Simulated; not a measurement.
# What BP (model cell, started as NiAs type) distorts into, part 3 of 3

Wanted: the energy along a soft mode of BP (model cell, started as NiAs type) and the structure at the end.

DFT PBE, scalar-relativistic, plane waves, PAW; PAW set soft_1.

So far. Step 4 (The mode frozen in, largest atomic shift 0.6 Å): The run ends at a pressure of 31.52 GPa, with forces up to 0.044 eV/Å. Step 5 (Energy along the mode, all amplitudes (two of the runs …): The lowest of the steps tried is the last one, at 0.6 Å, 309 meV/atom below the parent; the bottom of the well need not coincide with a step.

The structure was built from a prototype and need not be the compound's stable phase.

### Step 7. The new phase in its own primitive cell

The relaxed structure is symmetrised, reduced to its primitive cell and relaxed tightly, as its phonons need.

Input file input.yaml:

```yaml
crystal:
  lattice:
    - [3.21404186, 0.0, 0.0]
    - [-1.60702093, 2.7834418996, 0.0]
    - [0.0, 0.0, 8.8234374549]
  atoms:
    - { symbol: B, position: [0.0, 0.0, 0.75] }
    - { symbol: B, position: [0.0, 0.0, 0.25] }
    - { symbol: P, position: [0.3333333333, 0.6666666667, 0.25] }
    - { symbol: P, position: [0.6666666667, 0.3333333333, 0.75] }
kpoints:
  mp_grid: { grid: [12, 12, 4] }
hamiltonian:
  xc: pbe
  pseudopotentials: { kind: paw, paw: { folder: soft_1 } }
scf:
  occupations: { method: fixed }
output:
  forces: true
  stress: true
  eigenvalues: true
relax:
  adjacent_minimum: "off"
  f_tol: 0.001
  max_steps: 60
  cell: { stress_tol: 0.01 }
```

Run with:

```bash
$ dft run input.yaml --threads 4 --pin off --max-ram 10240MiB --backend cpu --events-out ev --progress --plain --runs-dir out
```

Numbers of over 12 decimals in the logs are rounded to 6 here.

The log of the run:

```text
[...]
Crystal: 4 atoms, lattice volume = 78.935 Å³
Basis set: ecut = 420 eV, 1589 PW (Γ), exchange–correlation on 48×48×120 points (8 copies of the dense FFT grid, shifted against one another)
Bands: 12, of which v1, the nominal top of the filled ones, is band 8 counted from 1 (7 counted from 0)
Symmetry: 24 space group operations
[...]
k-points: 57 of 576
[...]
--- Relaxed structure (3 steps of the walk, 3 accepted, 1 SCFs on fresh bases) ---
[...]
cell:  # Å, volume = 79.4016 Å³
    - [3.214064, 0.0, 0.0]
    - [-1.607032, 2.783461, 0.0]
    - [0.0, 0.0, 8.875438]
  atoms:
    - { symbol: B, position: [0, 0, 0.750000] }
    - { symbol: B, position: [0, 0, 0.250000] }
    - { symbol: P, position: [0.333333, 0.666667, 0.250000] }
    - { symbol: P, position: [0.666667, 0.333333, 0.750000] }
[key lines of the parts left out:]
SCF converged after 7 iterations
Free energy (F): -1823.383427 eV
Fermi energy:    3.163283 eV
P = ⅓ Tr σ = 0.0003 GPa (0.003 kbar)
```

The job ended after 3.8 s (4 threads of Arm Neoverse V1, shared host; peak memory 0.36 GiB; 14 s of CPU time).

Relaxation path:

```
step  energy less that of the first step (eV)  largest force component (eV/Å)  pressure (GPa)  volume (Å³)
   1                                   0.0000                          0.0000            0.01        78.94
   2                                   0.0000                          0.0000            0.00        78.97
   3                                   0.0001                          0.0000            0.00        79.40
  4*                                   0.0000                          0.0000            0.00        79.40
```

Relaxation steps marked * repeat the geometry before them on a plane-wave basis chosen anew for their cell, so energy and pressure can jump there.

The run keeps the 24 symmetry operations that it works with, so distortions that break them were not tested.

```
conventional cell, symmetrised  before  after  change
                         a (Å)   3.214  3.214  +0.0 %
                         b (Å)   3.214  3.214  +0.0 %
                         c (Å)   8.823  8.875  +0.6 %
              volume (Å³/atom)   19.73  19.85  +0.6 %
```

Final coordinates:

```xyz
4
Lattice="3.2141 0.0000 0.0000 -1.6070 2.7835 0.0000 0.0000 0.0000 8.8754" Properties=species:S:1:pos:R:3 pbc="T T T"
B     0.0000    0.0000    6.6566
B     0.0000    0.0000    2.2189
P     0.0000    1.8556    2.2189
P     1.6070    0.9278    6.6566
```

This step gave:

```yaml
pressure: 2.75e-4 GPa
gap_on_the_k_mesh: 0.5972 eV
volume_per_atom: 19.85 Å³
direct_gap_on_mesh: 0.6102 eV
```

The forces vanish by symmetry and the pressure is 0.000 GPa, within the tolerances set. The cell now holds 19.85 Å³/atom.

### Step 8. Modes of the new phase, k-mesh 12×12×4, occupations fixed

A relaxed structure may still be a saddle point, so its zone-centre modes are computed. The response to a homogeneous field gives the Born charges and the dielectric tensor, and its change with displacement the Raman tensors.

input.yaml, the sections that differ from step 7:

```yaml
crystal:
  lattice:
    - [3.2140637984, 0.0, 0.0]
    - [-1.6070318992, 2.7834608988, 0.0]
    - [0.0, 0.0, 8.8754379638]
  atoms:
    - { symbol: B, position: [0.0, 0.0, 0.75] }
    - { symbol: B, position: [0.0, 0.0, 0.25] }
    - { symbol: P, position: [0.3333333333, 0.6666666667, 0.25] }
    - { symbol: P, position: [0.6666666667, 0.3333333333, 0.75] }
output:
  eigenvalues: true
phonons:
  method: dfpt
  dielectric: true
  rigid_motions: translations
  raman: true
# kpoints, hamiltonian, scf: as in step 7
# relax: removed
```

The log of the run:

```text
[...]
Crystal: 4 atoms, lattice volume = 79.402 Å³
Basis set: ecut = 420 eV, 1589 PW (Γ), exchange–correlation on 48×48×120 points (8 copies of the dense FFT grid, shifted against one another)
Bands: 12, of which v1, the nominal top of the filled ones, is band 8 counted from 1 (7 counted from 0)
Symmetry: 24 space group operations
k-points: 164 of 576 (irreducible under 2 space group operations, time reversal used)
[...]
SCF iter   1: F=—  HF=-1825.007240 eV  |F-HF|=—  |Δ(HF+E_count)|=         —  Δρ=7.20e-2  dr2=4.97e0  ethr=3.10e-3  ⟨swp⟩=5.6  Hψ=12929  notcnv=0  defer=218
[...]
SCF iter   9: F=-1823.383427 eV  HF=-1823.383427 eV  |F-HF|=1.36e-12  |Δ(HF+E_count)|=  6.75e-11  Δρ=7.11e-8  dr2=2.98e-12  ethr=1.00e-12  ⟨swp⟩=11.9  Hψ=16669  notcnv=0
SCF 1 converged in 9 iterations: F = -1823.383427 eV  dr2 = 2.98e-12
[...]
DFPT response loops at Γ: preconditioner auto → Resta (q_TF=auto, 2.089 Å⁻¹)  ε∞=10.0 (no band partly filled); β = 1.00, the filter's whole step (`scf.mixing.beta` (0.50) is not read by the response loops at its default; to damp them type it under 1.00, their step now; it binds the ground state too); Broyden in place of MSR1
── the response to a field inside a basis, on 22×22×6 k-points: an SCF that follows is theirs, and a resumed run solves both again ──
Bands: 9, of which v1, the nominal top of the filled ones, is band 8 counted from 1 (7 counted from 0)
k-points: 396
[...]
Eigensolver: Dense (396 Hₖ)
SCF iter   1: F=—  HF=-1823.383033 eV  |F-HF|=—  |Δ(HF+E_count)|=         —  Δρ=1.00e-4  dr2=7.32e-6  ethr=1.00e-1
[...]
SCF iter   5: F=-1823.383033 eV  HF=-1823.383033 eV  |F-HF|=1.05e-10  |Δ(HF+E_count)|=   7.82e-9  Δρ=5.31e-7  dr2=7.43e-11  ethr=3.75e-11
SCF 1 converged in 5 iterations: F = -1823.383033 eV  dr2 = 7.43e-11
[...]
WARN: field response: ε∞ stands inside a basis, on 22×22×6 points; the force constants stand on the 12×12×4 k-mesh, whose period is 9.43 times the interband length at k = (0.3333, 0.3333, 0.0000), direct gap 0.610 eV, under 14: take them and everything formed from them as unconverged, and compare with a denser kpoints.mp_grid
SCF converged after 9 iterations
Free energy (F): -1823.383427 eV
[...]
Internal energy: -1823.383427 eV  (E = F + TS)
E sigma→0 (E₀):  -1823.383427 eV
Fermi energy:    3.163283 eV
[...]
--- Band table (eV; the first three rows and the last of 164) ---
  k-point 0: bands = [... 4 lower, 1.5051, 1.5051, 1.5144, 1.5144, 6.4966, 7.8009, 7.8009, 7.8390]
  k-point 1: bands = [... 4 lower, 1.5065, 1.5065, 1.5131, 1.5131, 6.9043, 7.8064, 7.8064, 7.8334]
  k-point 2: bands = [... 4 lower, 1.5098, 1.5098, 1.5098, 1.5098, 7.8197, 7.8197, 7.8197, 7.8197]
  k-point 163: bands = [... 4 lower, -2.2020, -2.2020, 1.8825, 1.8825, 5.4068, 5.4068, 9.2102, 9.2102]
--- Phonons (Γ-DFPT): 4 representative perturbations + reference, on 164 of 576 k-points (Σ response iterations 12) ---
  k mesh reduced under 2 symmetry operations, with k and −k counted as one. Each operation leaves every solved perturbation unchanged. A smaller set is not considered because the run solves the response to a homogeneous field
  ASR residual: 4.037e-5 → 0.000e0 eV/Å²; symmetrization residual: 4.619e-7 eV/Å²
  ASR residual per site (eV/Å²): 4.04e-5 4.04e-5 1.15e-5 1.15e-5
[...]
ε∞ (high-frequency dielectric tensor):
       16.235607     0.000000     0.000000
        0.000000    16.235607     0.000000
        0.000000     0.000000     2.793325
  ε⁰ (static dielectric tensor: ions relaxed, cell fixed):
       16.680799    -0.000000    -0.000000
       -0.000000    16.680799    -0.000000
       -0.000000    -0.000000     2.795204
  ε⁰ − ε∞ (ionic part):
        0.445192    -0.000000    -0.000000
       -0.000000     0.445192    -0.000000
       -0.000000    -0.000000     0.001879
  softest optical mode at Γ: 15.43 cm⁻¹; the repairs (sum rule, projections) moved no ω² at Γ by more than (1.07 cm⁻¹)²
  Born effective charges Z* (e; rows j = field, columns β = displacement):
    site 0:
         1.61816    0.00000    0.00000
        -0.00000    1.61816    0.00000
         0.00000    0.00000   -0.03263
    site 1:
         1.61816   -0.00000    0.00000
         0.00000    1.61816    0.00000
         0.00000    0.00000   -0.03263
    site 2:
        -1.61816   -0.00000    0.00000
        -0.00000   -1.61816    0.00000
         0.00000    0.00000    0.03263
    site 3:
        -1.61816    0.00000    0.00000
        -0.00000   -1.61816    0.00000
         0.00000    0.00000    0.03263
  Z* charge neutrality: 1.184e-3 e pre-enforcement
  solved inside a basis spanned on kpoints, on 22×22×6 k-points transformed towards the longest dipole: ε∞ is read to err by 6.2e-2, Z* by 9.8e-3 e (field_mesh: kpoints solves on kpoints); Z* is corrected for what the basis lacks
  Raman tensors (in the event stream and the table raman_tensors.tsv): an entry may err by 1.0e-1 Å², one of the second-order susceptibility by 8.5e-19 pm/V (basis, points and sum rule); their sum over the sites missed zero by 2.842e-14 Å² ahead of its enforcement
  optical modes at Γ without the LO–TO term, one row a degenerate level:
      ω (cm⁻¹)  modes    IR ((D/Å)²/amu)  static Raman (Å⁴/amu)  depolarisation
         15.43      2             0.0000               204.1679           0.750
         22.76      1             0.0000                 0.0000               —
        295.17      1             0.0000                 0.0000               —
        295.99      1             0.0061                 0.0000               —
        953.78      2             0.0000            153275.2948           0.750
        953.79      2            30.1546                 0.0000               —
  optical modes at Γ + LO–TO along q̂ = [1.0000, 0.0000, 0.0000]:
      ω (cm⁻¹)  modes    IR ((D/Å)²/amu)  static Raman (Å⁴/amu)  depolarisation
         15.43      2             0.0000               204.1679           0.750
         22.76      1             0.0000                 0.0000               —
        295.17      1             0.0000                 0.0000               —
        295.99      1             0.0061                 0.0000               —
        953.78      2             0.0000            153275.2948           0.750
        953.79      1            15.0773                 0.0000               —
        966.78      1            15.0773                 0.0000               —
  optical modes at Γ + LO–TO along q̂ = [0.0000, 1.0000, 0.0000]:
      ω (cm⁻¹)  modes    IR ((D/Å)²/amu)  static Raman (Å⁴/amu)  depolarisation
         15.43      2             0.0000               204.1679           0.750
         22.76      1             0.0000                 0.0000               —
        295.17      1             0.0000                 0.0000               —
        295.99      1             0.0061                 0.0000               —
        953.78      2             0.0000            153275.2948           0.750
        953.79      1            15.0773                 0.0000               —
        966.78      1            15.0773                 0.0000               —
  optical modes at Γ + LO–TO along q̂ = [0.0000, 0.0000, 1.0000]:
      ω (cm⁻¹)  modes    IR ((D/Å)²/amu)  static Raman (Å⁴/amu)  depolarisation
         15.43      2             0.0000               204.1679           0.750
         22.76      1             0.0000                 0.0000               —
        295.17      1             0.0000                 0.0000               —
        296.09      1             0.0061                 0.0000               —
        953.78      2             0.0000            153275.2948           0.750
        953.79      2            30.1546                 0.0000               —
```

Elapsed: 4.7 min, on 4 threads; peak memory 2.6 GiB.

This step gave:

* sum-rule residual before enforcement: 4.04e-5 eV/Å²
* miss of the charge sum rule: 0.001184 e
* estimated error of the dielectric tensor: 0.06187
* estimated error of the Born charges: 0.009799 e
* highest optical mode at the zone centre (no LO-TO term): 953.8 cm⁻¹
* lowest optical zone-centre mode: 15.43 cm⁻¹
* mean high-frequency dielectric constant: 11.75
* largest Born charge (third of the trace): 1.068 e
* mean static dielectric constant: 12.05
* top of the zone-centre spectrum with the field: 966.8 cm⁻¹

Patterns of degenerate modes are one choice out of their space. Modes at Γ, with each element's share of the kinetic energy:

```
mode  frequency (cm⁻¹)      symmetry  B %  P %
   1               0.0      acoustic   26   74
   2               0.0      acoustic   26   74
   3               0.0      acoustic   26   74
   4              15.4           E2g   26   74
   5              15.4           E2g   26   74
   6              22.8           B1g   26   74
   7             295.2           B1g   74   26
   8             296.0           A2u   74   26
   9             953.8  not assigned   74   26
  10             953.8  not assigned   74   26
  11             953.8  not assigned   74   26
  12             953.8  not assigned   74   26
```

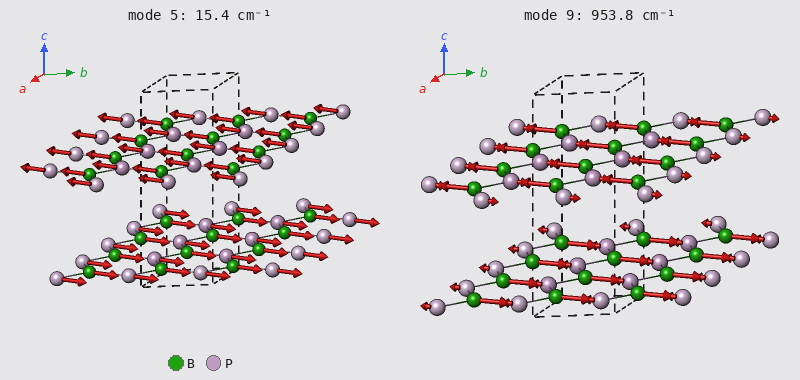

Displacement patterns of modes 5 and 9 at Γ; arrows are exaggerated. 3×2×1 cells are drawn. Some periodic images of atoms are drawn too.

Optical modes at the zone centre, without and with the macroscopic field of the longitudinal modes; each column is sorted by frequency, so a row need not hold one and the same mode. Modes with and without the field, by row:

```
rank among optical modes  no field (cm⁻¹)  q along (1, 0, 0) (cm⁻¹)  q along (0, 0, 1) (cm⁻¹)
                       1             15.4                      15.4                      15.4
                       2             15.4                      15.4                      15.4
                       3             22.8                      22.8                      22.8
                       4            295.2                     295.2                     295.2
                       5              296                       296                     296.1
                       6            953.8                     953.8                     953.8
                       7            953.8                     953.8                     953.8
                       8            953.8                     953.8                     953.8
                       9            953.8                     966.8                     953.8
```

Born charge (rows field, columns displacement) (e), principal values of the symmetric part by kind of site:

```
atom  atoms with these values    low  middle  high   mean
  B1                        2  -0.03    1.62  1.62   1.07
  P3                        2  -1.62   -1.62  0.03  -1.07
```

In full for P3:

```
-1.62  0.00  0.00
 0.00 -1.62  0.00
 0.00  0.00  0.03
```

High-frequency dielectric tensor:

```
16.24  0.00  0.00
 0.00 16.24  0.00
 0.00  0.00  2.79
```

Static dielectric tensor (ions relaxed, fixed cell):

```
16.68  0.00  0.00
 0.00 16.68  0.00
 0.00  0.00  2.80
```

Transverse modes. Lines of the infrared spectrum (strongest = 100):

```
position (cm⁻¹)  lines merged  relative intensity
             15             1                 0.0
             23             1                 0.0
            295             1                 0.0
            296             1                 0.0
            954             2                 100
```

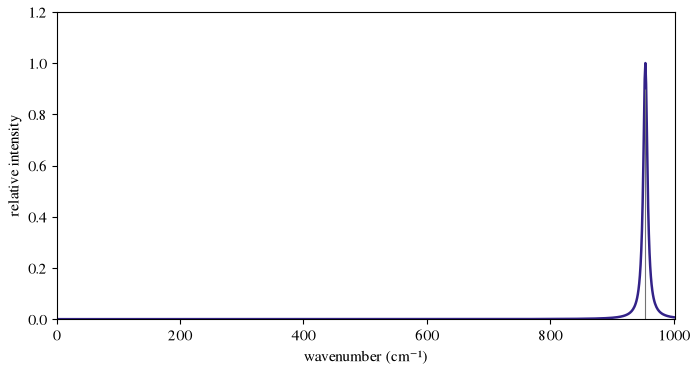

The infrared spectrum, broadened with Lorentzians of width 8 cm⁻¹; bars mark the lines.

Activity x (w_L - w)^4 (n + 1)/w, 532 nm, 300 K; the tensors are static ones, while 532 nm light lies above the computed direct gap, where resonance would change the heights; modes without the macroscopic field alone. Lines of the Raman spectrum (strongest = 100):

```
position (cm⁻¹)  lines merged  relative intensity
             15             1                 100
             23             1                 0.0
            295             1                 0.0
            296             1                 0.0
            954             2                  71
```

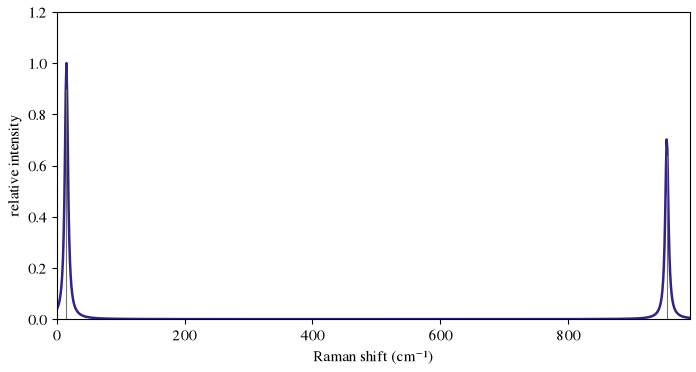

The Raman spectrum, broadened with Lorentzians of width 6 cm⁻¹; bars mark the lines.

Before it was imposed, the acoustic sum rule was missed by 4.0e-5 eV/Å² and the charge sum rule by 0.0012 e. Small misses are needed for a sound result but don't prove that mesh and cutoff are converged. The lowest optical mode is real, 15.4 cm⁻¹.

The log warns of the k mesh: “the force constants stand on the 12×12×4 k-mesh, whose period is 9.43 times the interband length at k = (0.3333, 0.3333, 0.0000), direct gap 0.610 eV, under 14: take them and everything formed from them as unconverged”.

### Step 9. What came out

| Item | Value |
| --- | --- |
| unstable mode of the parent | q = (0, 0, 0), 441i cm⁻¹ |
| depth at the lowest point sampled | 309 meV/atom |
| largest atomic shift at that point | 0.6 Å |
| space group reached (within 0.01 Å) | P6_3/mmc |
| energy gained over the parent (first relaxation, on the mesh of the frozen mode) | 812 meV/atom |
| volume per atom, phase reached | 19.9 Å³ |
| gap on the k-mesh, phase reached | 0.597 eV |
| lowest optical zone-centre mode, phase reached | 15.4 cm⁻¹ |
| highest optical mode at the zone centre (no LO-TO term), phase reached | 954 cm⁻¹ |

Along this mode the structure falls into P6_3/mmc, 812 meV/atom below the parent. At the parent's cell the well is 309.4 meV/atom deep on the steps tried, with its lowest point at a shift of 0.6 Å. That is the last step tried, so the steps alone don't bracket the bottom of the well. Relaxing atoms and cell changes the gain by +503.09 meV/atom against the lowest step (energies at zero smearing). Most of the total comes from this relaxation. The end point has the space group of the parent. The new phase has no imaginary mode at the zone centre of its cell; other wavevectors were not checked. Of the 2 patterns followed to their end from this parent, this one reaches the lowest energy. Each path keeps the symmetry of its pattern, so a lower phase may lie along a pattern not tried. With the field response the log warns that the k mesh is coarse for the force constants too, so the frequencies may not be converged. With no gap, or one that is small against the smearing, the frequencies hang on the k mesh and the smearing, most of all near Kohn anomalies. A phonon run warned that its eigensolver left some bands unconverged in a pass. The starting cell was built on a prototype and not taken from a measurement, so the phase need not exist.

[Logs are printed without paths, hosts, clocks, repeated set-up lines and the standing remarks that a program may print on its own settings, such as how far it seeks lower states.]

[Hosts, paths, dates, database ids (printed as entryN), source tags and the programs' standing remarks are cut or masked in the printed files.]
